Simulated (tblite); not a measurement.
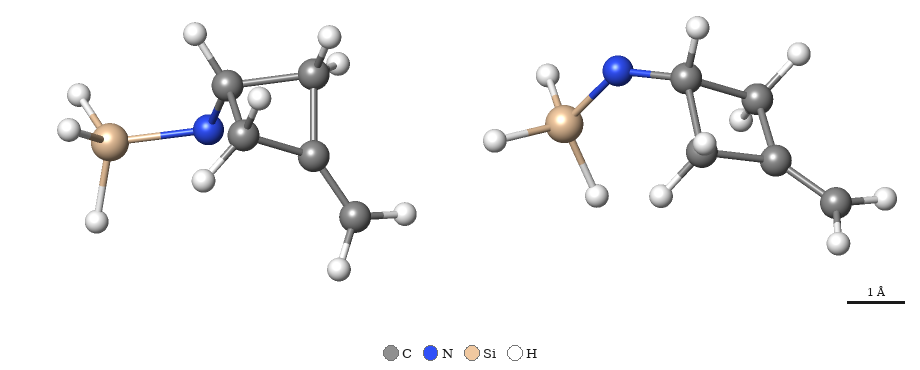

Two geometries of C5H10NSi (multiplicity 2), drawn at one scale. One is the start of a relaxation, the other its converged end. Style: ball-and-stick. Shown at a tilt.

Level of theory: GFN2-xTB geometry optimisation, gas phase in tblite. 

Which one is relaxed?

The right one is the relaxed one. After 98 geometry steps the energy has fallen by 1.128 eV. The atom that moves furthest after the best rigid fit is the N atom (1.62 Å). By element the largest moves are N 1.62 Å, H 1.52 Å, C 0.75 Å, Si 0.34 Å. Some distances before and after: N–Si 1.764 → 1.685 Å, C–N 1.423 → 1.365 Å, C–H 1.129 → 1.088 Å, C–C 1.535 → 1.569 Å. Bond angles that change, for instance: C–N–Si 112.3° → 136.3°, N–C–C 108.3° → 118.6°, N–Si–H 107.5° → 117.2°. Among other motions, torsion angles change about C–N by about 135°, N–Si by about 135°. The run took 0.75 s on 1 thread of Arm Neoverse V1, on a shared host.
